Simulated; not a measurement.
# Run report: GeH3Cl, molecular dynamics (part 1 of 3)

GeH3Cl, computed with RKS PBE-D4/def2-TZVP.

It belongs to a series of runs on one base structure; here: dynamics from the highest image of the converged band. Figures and captions count atoms from 1; the log counts them from 0 in places.

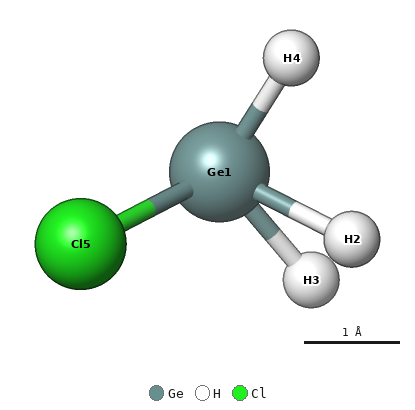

Figure 1. The starting structure (ball-and-stick view, seen at a tilt; atoms are numbered from 1 in the order of the input). Sticks mark near contacts.

Input file:
```yaml
crystal:
  periodic: [false, false, false]
  atoms:
    - { symbol: Ge, position_ang: [0.298505, 0.042169, -0.482047] }
    - { symbol: H, position_ang: [0.530052, 0.107553, 1.254042] }
    - { symbol: H, position_ang: [1.595518, -0.110874, 0.376332] }
    - { symbol: H, position_ang: [-0.589709, 1.218118, -0.006974] }
    - { symbol: Cl, position_ang: [-0.874067, -1.803664, -0.461753] }
basis:
  gaussian: { orbitals: def2-TZVP }
hamiltonian:
  xc: pbe
  dispersion: d4
md:
  timestep: 0.5
  n_steps: 200
  ensemble: nve
  temperature: 300.0
  initial_velocities: maxwell_boltzmann
  seed: 11779
```

Machine: 2 threads of Arm Neoverse V2, 24 GiB of memory available, shared host.

Launch command:
```bash
dft run input.yaml --threads 2 --pin off --max-ram 3072MiB --backend cpu --events-out ev --progress --plain --runs-dir out
```

What the program printed:
```
Engine: dft, aarch64-unknown-linux-gnu
Functional definition: PBE
  parameter kappa = 0.804
  parameter beta = 0.06672455060314922
  exchange = pbe_x(kappa = kappa, mu = beta*pi^2/3)
  correlation = pbe_c(beta = beta)
746 factors; their error is unknown
mean field evaluation 1: about -69073.6438 eV, gradient 2.8e1 eV
mean field evaluation 2: about -69071.3766 eV, gradient 4.1e1 eV
mean field evaluation 4: about -69074.9028 eV, gradient 2.6e0 eV
mean field evaluation 8: about -69074.9202 eV, gradient 6.5e-2 eV
mean field evaluation 16: about -69074.9202 eV, gradient 2.5e-5 eV
mean field -69074.92022563 eV, -2538.4564976292 hartree, gradient 2.5e-5 eV, S^2 0.000000; 0 other end points of the search recorded, 0 dependent functions left out
the calculation of the forces begins
reference -69074.92025749 eV, -2538.4564988002 hartree; 26, 26 occupied and 77, 77 virtual orbitals, 746 factors
md step     0: t =     0.00 fs  T =   300.0 K  F+E_penalty+E_count = -69074.99808755 eV  E_kin = 0.116334 eV  conserved = -69074.88175355 eV  (27 SCF iters)
these checks for a lower state are left out or cut short: starts, cluster_reference, orbital_swaps, neighbouring_geometries, increment
746 factors; their error is unknown
mean field -69074.91755669 eV, -2538.4563995477 hartree, gradient 2.0e-5 eV, S^2 0.000000; 0 other end points of the search recorded, 0 dependent functions left out
the calculation of the forces begins
reference -69074.91758850 eV, -2538.4564007165 hartree; 26, 26 occupied and 77, 77 virtual orbitals, 746 factors
md step     1: t =     0.50 fs  T =   293.5 K  F+E_penalty+E_count = -69074.99554269 eV  E_kin = 0.113799 eV  conserved = -69074.88174340 eV  (29 SCF iters)
[... from here on the SCF iterations and repeated set-up lines of each step are left out, up to the last step ...]
md step     2: t =     1.00 fs  T =   276.2 K  F+E_penalty+E_count = -69074.98878400 eV  E_kin = 0.107092 eV  conserved = -69074.88169155 eV  (29 SCF iters)
md step     3: t =     1.50 fs  T =   250.4 K  F+E_penalty+E_count = -69074.97868453 eV  E_kin = 0.097083 eV  conserved = -69074.88160185 eV  (28 SCF iters)
md step     4: t =     2.00 fs  T =   219.7 K  F+E_penalty+E_count = -69074.96670109 eV  E_kin = 0.085214 eV  conserved = -69074.88148674 eV  (28 SCF iters)
md step     5: t =     2.50 fs  T =   189.0 K  F+E_penalty+E_count = -69074.95467291 eV  E_kin = 0.073307 eV  conserved = -69074.88136633 eV  (28 SCF iters)
md step     6: t =     3.00 fs  T =   163.1 K  F+E_penalty+E_count = -69074.94450609 eV  E_kin = 0.063242 eV  conserved = -69074.88126445 eV  (28 SCF iters)
md step     7: t =     3.50 fs  T =   146.0 K  F+E_penalty+E_count = -69074.93780415 eV  E_kin = 0.056602 eV  conserved = -69074.88120262 eV  (28 SCF iters)
md step     8: t =     4.00 fs  T =   140.1 K  F+E_penalty+E_count = -69074.93553625 eV  E_kin = 0.054342 eV  conserved = -69074.88119405 eV  (29 SCF iters)
md step     9: t =     4.50 fs  T =   145.9 K  F+E_penalty+E_count = -69074.93783568 eV  E_kin = 0.056596 eV  conserved = -69074.88123927 eV  (28 SCF iters)
md step    10: t =     5.00 fs  T =   161.6 K  F+E_penalty+E_count = -69074.94399033 eV  E_kin = 0.062664 eV  conserved = -69074.88132634 eV  (29 SCF iters)
md step    11: t =     5.50 fs  T =   183.6 K  F+E_penalty+E_count = -69074.95262501 eV  E_kin = 0.071190 eV  conserved = -69074.88143454 eV  (29 SCF iters)
md step    12: t =     6.00 fs  T =   207.5 K  F+E_penalty+E_count = -69074.96201845 eV  E_kin = 0.080478 eV  conserved = -69074.88154073 eV  (29 SCF iters)
md step    13: t =     6.50 fs  T =   229.1 K  F+E_penalty+E_count = -69074.97046174 eV  E_kin = 0.088837 eV  conserved = -69074.88162519 eV  (29 SCF iters)
md step    14: t =     7.00 fs  T =   244.7 K  F+E_penalty+E_count = -69074.97656800 eV  E_kin = 0.094892 eV  conserved = -69074.88167554 eV  (29 SCF iters)
md step    15: t =     7.50 fs  T =   252.2 K  F+E_penalty+E_count = -69074.97947283 eV  E_kin = 0.097785 eV  conserved = -69074.88168774 eV  (29 SCF iters)
md step    16: t =     8.00 fs  T =   250.8 K  F+E_penalty+E_count = -69074.97890715 eV  E_kin = 0.097242 eV  conserved = -69074.88166488 eV  (29 SCF iters)
md step    17: t =     8.50 fs  T =   241.2 K  F+E_penalty+E_count = -69074.97515873 eV  E_kin = 0.093544 eV  conserved = -69074.88161468 eV  (29 SCF iters)
md step    18: t =     9.00 fs  T =   225.4 K  F+E_penalty+E_count = -69074.96895832 eV  E_kin = 0.087411 eV  conserved = -69074.88154703 eV  (28 SCF iters)
md step    19: t =     9.50 fs  T =   205.9 K  F+E_penalty+E_count = -69074.96132937 eV  E_kin = 0.079858 eV  conserved = -69074.88147185 eV  (29 SCF iters)
md step    20: t =    10.00 fs  T =   185.8 K  F+E_penalty+E_count = -69074.95343365 eV  E_kin = 0.072036 eV  conserved = -69074.88139749 eV  (29 SCF iters)
md step    21: t =    10.50 fs  T =   167.9 K  F+E_penalty+E_count = -69074.94643505 eV  E_kin = 0.065104 eV  conserved = -69074.88133056 eV  (29 SCF iters)
md step    22: t =    11.00 fs  T =   155.0 K  F+E_penalty+E_count = -69074.94139057 eV  E_kin = 0.060115 eV  conserved = -69074.88127576 eV  (29 SCF iters)
md step    23: t =    11.50 fs  T =   149.4 K  F+E_penalty+E_count = -69074.93917183 eV  E_kin = 0.057936 eV  conserved = -69074.88123586 eV  (29 SCF iters)
md step    24: t =    12.00 fs  T =   152.7 K  F+E_penalty+E_count = -69074.94041575 eV  E_kin = 0.059203 eV  conserved = -69074.88121237 eV  (29 SCF iters)
md step    25: t =    12.50 fs  T =   165.8 K  F+E_penalty+E_count = -69074.94549961 eV  E_kin = 0.064294 eV  conserved = -69074.88120519 eV  (28 SCF iters)
md step    26: t =    13.00 fs  T =   189.1 K  F+E_penalty+E_count = -69074.95453896 eV  E_kin = 0.073326 eV  conserved = -69074.88121322 eV  (28 SCF iters)
md step    27: t =    13.50 fs  T =   222.2 K  F+E_penalty+E_count = -69074.96740481 eV  E_kin = 0.086171 eV  conserved = -69074.88123427 eV  (28 SCF iters)
md step    28: t =    14.00 fs  T =   264.3 K  F+E_penalty+E_count = -69074.98376010 eV  E_kin = 0.102495 eV  conserved = -69074.88126492 eV  (28 SCF iters)
md step    29: t =    14.50 fs  T =   314.1 K  F+E_penalty+E_count = -69075.00311646 eV  E_kin = 0.121816 eV  conserved = -69074.88130025 eV  (28 SCF iters)
md step    30: t =    15.00 fs  T =   370.3 K  F+E_penalty+E_count = -69075.02491381 eV  E_kin = 0.143580 eV  conserved = -69074.88133408 eV  (28 SCF iters)
md step    31: t =    15.50 fs  T =   431.3 K  F+E_penalty+E_count = -69075.04862310 eV  E_kin = 0.167264 eV  conserved = -69074.88135875 eV  (28 SCF iters)
md step    32: t =    16.00 fs  T =   496.4 K  F+E_penalty+E_count = -69075.07387116 eV  E_kin = 0.192505 eV  conserved = -69074.88136570 eV  (28 SCF iters, 3 dispersion substeps)
md step    33: t =    16.50 fs  T =   565.3 K  F+E_penalty+E_count = -69075.10057682 eV  E_kin = 0.219230 eV  conserved = -69074.88134712 eV  (28 SCF iters, 3 dispersion substeps)
md step    34: t =    17.00 fs  T =   639.0 K  F+E_penalty+E_count = -69075.12907863 eV  E_kin = 0.247780 eV  conserved = -69074.88129818 eV  (28 SCF iters, 3 dispersion substeps)
md step    35: t =    17.50 fs  T =   719.5 K  F+E_penalty+E_count = -69075.16021793 eV  E_kin = 0.278997 eV  conserved = -69074.88122055 eV  (28 SCF iters, 3 dispersion substeps)
md step    36: t =    18.00 fs  T =   810.3 K  F+E_penalty+E_count = -69075.19532730 eV  E_kin = 0.314200 eV  conserved = -69074.88112713 eV  (28 SCF iters, 3 dispersion substeps)
md step    37: t =    18.50 fs  T =   915.5 K  F+E_penalty+E_count = -69075.23605605 eV  E_kin = 0.355008 eV  conserved = -69074.88104814 eV  (28 SCF iters, 3 dispersion substeps)
md step    38: t =    19.00 fs  T =  1039.0 K  F+E_penalty+E_count = -69075.28394472 eV  E_kin = 0.402906 eV  conserved = -69074.88103915 eV  (26 SCF iters, 3 dispersion substeps)
md step    39: t =    19.50 fs  T =  1182.2 K  F+E_penalty+E_count = -69075.33963340 eV  E_kin = 0.458444 eV  conserved = -69074.88118984 eV  (27 SCF iters, 3 dispersion substeps)
md step    40: t =    20.00 fs  T =  1341.0 K  F+E_penalty+E_count = -69075.40164933 eV  E_kin = 0.520031 eV  conserved = -69074.88161836 eV  (28 SCF iters, 3 dispersion substeps)
md step    41: t =    20.50 fs  T =  1502.5 K  F+E_penalty+E_count = -69075.46506787 eV  E_kin = 0.582634 eV  conserved = -69074.88243395 eV  (28 SCF iters, 3 dispersion substeps)
md step    42: t =    21.00 fs  T =  1641.6 K  F+E_penalty+E_count = -69075.52021003 eV  E_kin = 0.636585 eV  conserved = -69074.88362535 eV  (28 SCF iters, 3 dispersion substeps)
md step    43: t =    21.50 fs  T =  1723.8 K  F+E_penalty+E_count = -69075.55323064 eV  E_kin = 0.668467 eV  conserved = -69074.88476363 eV  (28 SCF iters, 3 dispersion substeps)
md step    44: t =    22.00 fs  T =  1724.2 K  F+E_penalty+E_count = -69075.55338097 eV  E_kin = 0.668622 eV  conserved = -69074.88475946 eV  (27 SCF iters, 3 dispersion substeps)
md step    45: t =    22.50 fs  T =  1665.2 K  F+E_penalty+E_count = -69075.52829446 eV  E_kin = 0.645741 eV  conserved = -69074.88255318 eV  (28 SCF iters, 3 dispersion substeps)
md step    46: t =    23.00 fs  T =  1640.8 K  F+E_penalty+E_count = -69075.51565374 eV  E_kin = 0.636262 eV  conserved = -69074.87939169 eV  (28 SCF iters, 3 dispersion substeps)
md step    47: t =    23.50 fs  T =  1761.0 K  F+E_penalty+E_count = -69075.56190979 eV  E_kin = 0.682881 eV  conserved = -69074.87902874 eV  (28 SCF iters, 3 dispersion substeps)
md step    48: t =    24.00 fs  T =  2034.4 K  F+E_penalty+E_count = -69075.67127274 eV  E_kin = 0.788898 eV  conserved = -69074.88237450 eV  (28 SCF iters, 3 dispersion substeps)
md step    49: t =    24.50 fs  T =  2343.4 K  F+E_penalty+E_count = -69075.79453579 eV  E_kin = 0.908738 eV  conserved = -69074.88579778 eV  (28 SCF iters, 3 dispersion substeps)
md step    50: t =    25.00 fs  T =  2557.6 K  F+E_penalty+E_count = -69075.87854868 eV  E_kin = 0.991770 eV  conserved = -69074.88677915 eV  (28 SCF iters, 3 dispersion substeps)
md step    51: t =    25.50 fs  T =  2619.7 K  F+E_penalty+E_count = -69075.90165626 eV  E_kin = 1.015851 eV  conserved = -69074.88580524 eV  (28 SCF iters, 3 dispersion substeps)
md step    52: t =    26.00 fs  T =  2555.5 K  F+E_penalty+E_count = -69075.87501939 eV  E_kin = 0.990988 eV  conserved = -69074.88403122 eV  (28 SCF iters, 3 dispersion substeps)
md step    53: t =    26.50 fs  T =  2431.4 K  F+E_penalty+E_count = -69075.82599570 eV  E_kin = 0.942864 eV  conserved = -69074.88313144 eV  (28 SCF iters, 3 dispersion substeps)
md step    54: t =    27.00 fs  T =  2257.0 K  F+E_penalty+E_count = -69075.75689205 eV  E_kin = 0.875222 eV  conserved = -69074.88167023 eV  (28 SCF iters, 3 dispersion substeps)
md step    55: t =    27.50 fs  T =  2096.1 K  F+E_penalty+E_count = -69075.69355821 eV  E_kin = 0.812808 eV  conserved = -69074.88075006 eV  (28 SCF iters, 3 dispersion substeps)
md step    56: t =    28.00 fs  T =  1992.9 K  F+E_penalty+E_count = -69075.65293904 eV  E_kin = 0.772792 eV  conserved = -69074.88014742 eV  (28 SCF iters, 3 dispersion substeps)
md step    57: t =    28.50 fs  T =  1972.8 K  F+E_penalty+E_count = -69075.64482473 eV  E_kin = 0.764998 eV  conserved = -69074.87982712 eV  (28 SCF iters, 3 dispersion substeps)
md step    58: t =    29.00 fs  T =  2048.4 K  F+E_penalty+E_count = -69075.67420801 eV  E_kin = 0.794321 eV  conserved = -69074.87988710 eV  (27 SCF iters, 3 dispersion substeps)
md step    59: t =    29.50 fs  T =  2215.7 K  F+E_penalty+E_count = -69075.73978987 eV  E_kin = 0.859186 eV  conserved = -69074.88060375 eV  (27 SCF iters, 3 dispersion substeps)
md step    60: t =    30.00 fs  T =  2437.2 K  F+E_penalty+E_count = -69075.82769107 eV  E_kin = 0.945090 eV  conserved = -69074.88260142 eV  (27 SCF iters, 3 dispersion substeps)
md step    61: t =    30.50 fs  T =  2632.7 K  F+E_penalty+E_count = -69075.90569240 eV  E_kin = 1.020922 eV  conserved = -69074.88477001 eV  (28 SCF iters, 3 dispersion substeps)
md step    62: t =    31.00 fs  T =  2748.2 K  F+E_penalty+E_count = -69075.95424274 eV  E_kin = 1.065715 eV  conserved = -69074.88852787 eV  (28 SCF iters, 3 dispersion substeps)
md step    63: t =    31.50 fs  T =  2660.4 K  F+E_penalty+E_count = -69075.92173708 eV  E_kin = 1.031658 eV  conserved = -69074.89007952 eV  (28 SCF iters, 3 dispersion substeps)
md step    64: t =    32.00 fs  T =  2358.2 K  F+E_penalty+E_count = -69075.79928894 eV  E_kin = 0.914466 eV  conserved = -69074.88482254 eV  (28 SCF iters, 3 dispersion substeps)
md step    65: t =    32.50 fs  T =  2070.6 K  F+E_penalty+E_count = -69075.67840851 eV  E_kin = 0.802924 eV  conserved = -69074.87548410 eV  (28 SCF iters, 3 dispersion substeps)
md step    66: t =    33.00 fs  T =  2105.9 K  F+E_penalty+E_count = -69075.69262115 eV  E_kin = 0.816640 eV  conserved = -69074.87598104 eV  (28 SCF iters, 3 dispersion substeps)
md step    67: t =    33.50 fs  T =  2447.3 K  F+E_penalty+E_count = -69075.83474061 eV  E_kin = 0.949006 eV  conserved = -69074.88573492 eV  (28 SCF iters, 3 dispersion substeps)
md step    68: t =    34.00 fs  T =  2768.3 K  F+E_penalty+E_count = -69075.96433615 eV  E_kin = 1.073472 eV  conserved = -69074.89086398 eV  (28 SCF iters, 3 dispersion substeps)
md step    69: t =    34.50 fs  T =  2843.2 K  F+E_penalty+E_count = -69075.99174712 eV  E_kin = 1.102537 eV  conserved = -69074.88920974 eV  (27 SCF iters, 3 dispersion substeps)
md step    70: t =    35.00 fs  T =  2689.9 K  F+E_penalty+E_count = -69075.92854636 eV  E_kin = 1.043089 eV  conserved = -69074.88545725 eV  (27 SCF iters, 3 dispersion substeps)
md step    71: t =    35.50 fs  T =  2438.2 K  F+E_penalty+E_count = -69075.82842616 eV  E_kin = 0.945489 eV  conserved = -69074.88293728 eV  (27 SCF iters, 3 dispersion substeps)
md step    72: t =    36.00 fs  T =  2164.5 K  F+E_penalty+E_count = -69075.72001391 eV  E_kin = 0.839333 eV  conserved = -69074.88068103 eV  (27 SCF iters, 3 dispersion substeps)
md step    73: t =    36.50 fs  T =  1958.2 K  F+E_penalty+E_count = -69075.63892491 eV  E_kin = 0.759360 eV  conserved = -69074.87956530 eV  (27 SCF iters, 3 dispersion substeps)
md step    74: t =    37.00 fs  T =  1874.5 K  F+E_penalty+E_count = -69075.60610931 eV  E_kin = 0.726891 eV  conserved = -69074.87921797 eV  (27 SCF iters, 3 dispersion substeps)
md step    75: t =    37.50 fs  T =  1928.5 K  F+E_penalty+E_count = -69075.62741595 eV  E_kin = 0.747819 eV  conserved = -69074.87959733 eV  (27 SCF iters, 3 dispersion substeps)
md step    76: t =    38.00 fs  T =  2100.6 K  F+E_penalty+E_count = -69075.69558912 eV  E_kin = 0.814557 eV  conserved = -69074.88103234 eV  (27 SCF iters, 3 dispersion substeps)
md step    77: t =    38.50 fs  T =  2320.0 K  F+E_penalty+E_count = -69075.78312331 eV  E_kin = 0.899633 eV  conserved = -69074.88349024 eV  (27 SCF iters, 3 dispersion substeps)
md step    78: t =    39.00 fs  T =  2511.7 K  F+E_penalty+E_count = -69075.86120551 eV  E_kin = 0.973993 eV  conserved = -69074.88721271 eV  (27 SCF iters, 3 dispersion substeps)
md step    79: t =    39.50 fs  T =  2548.7 K  F+E_penalty+E_count = -69075.87938406 eV  E_kin = 0.988349 eV  conserved = -69074.89103542 eV  (27 SCF iters, 3 dispersion substeps)
md step    80: t =    40.00 fs  T =  2319.1 K  F+E_penalty+E_count = -69075.78914052 eV  E_kin = 0.899303 eV  conserved = -69074.88983799 eV  (26 SCF iters, 3 dispersion substeps)
md step    81: t =    40.50 fs  T =  1929.5 K  F+E_penalty+E_count = -69075.62820441 eV  E_kin = 0.748214 eV  conserved = -69074.87999048 eV  (26 SCF iters, 3 dispersion substeps)
md step    82: t =    41.00 fs  T =  1741.2 K  F+E_penalty+E_count = -69075.54808957 eV  E_kin = 0.675193 eV  conserved = -69074.87289664 eV  (28 SCF iters, 3 dispersion substeps)
md step    83: t =    41.50 fs  T =  1973.2 K  F+E_penalty+E_count = -69075.64602591 eV  E_kin = 0.765157 eV  conserved = -69074.88086874 eV  (28 SCF iters, 3 dispersion substeps)
md step    84: t =    42.00 fs  T =  2376.2 K  F+E_penalty+E_count = -69075.81193901 eV  E_kin = 0.921446 eV  conserved = -69074.89049338 eV  (27 SCF iters, 3 dispersion substeps)
md step    85: t =    42.50 fs  T =  2590.8 K  F+E_penalty+E_count = -69075.89598728 eV  E_kin = 1.004670 eV  conserved = -69074.89131745 eV  (27 SCF iters, 3 dispersion substeps)
md step    86: t =    43.00 fs  T =  2523.5 K  F+E_penalty+E_count = -69075.86596226 eV  E_kin = 0.978568 eV  conserved = -69074.88739468 eV  (27 SCF iters, 3 dispersion substeps)
md step    87: t =    43.50 fs  T =  2290.7 K  F+E_penalty+E_count = -69075.77194839 eV  E_kin = 0.888293 eV  conserved = -69074.88365579 eV  (27 SCF iters, 3 dispersion substeps)
md step    88: t =    44.00 fs  T =  2022.0 K  F+E_penalty+E_count = -69075.66518530 eV  E_kin = 0.784109 eV  conserved = -69074.88107672 eV  (27 SCF iters, 3 dispersion substeps)
md step    89: t =    44.50 fs  T =  1803.1 K  F+E_penalty+E_count = -69075.57876943 eV  E_kin = 0.699224 eV  conserved = -69074.87954571 eV  (27 SCF iters, 3 dispersion substeps)
```

The PBE-D4/def2-TZVP dynamics run behind this (5 atoms in its input) took 2.9 min on 2 threads of Arm Neoverse V2. The machine was shared with other jobs. The program was a development build.
